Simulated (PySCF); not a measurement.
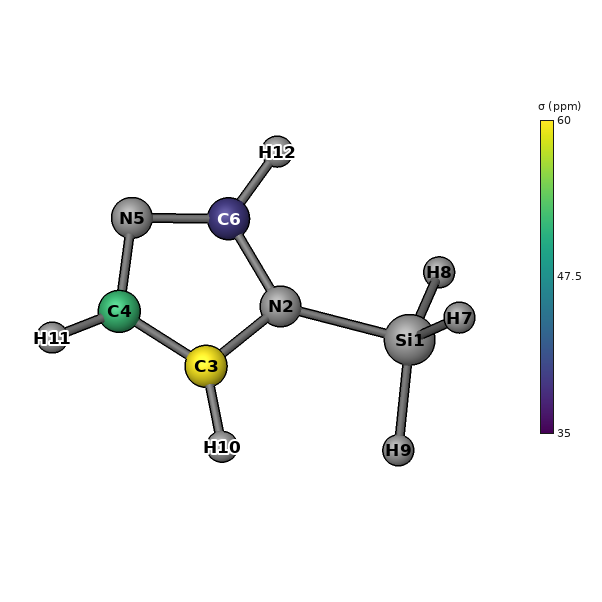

Atoms are coloured by their isotropic NMR shieldings (C only, the others grey). Geometry: a frame of a GFN2-xTB molecular-dynamics simulation, not a minimum. Level of theory: GIAO PBE0/pcSseg-1 NMR shielding, non-relativistic, gas phase (PySCF 2.14.0).

List the isotropic NMR shieldings of the C atoms.

```tsv
atom	σ (ppm)
C3	59.8
C4	52.1
C6	39.4
```

The PBE0/pcSseg-1 NMR shielding run behind this (12 atoms in its input) took 30 s of wall time on one thread (processor not recorded).
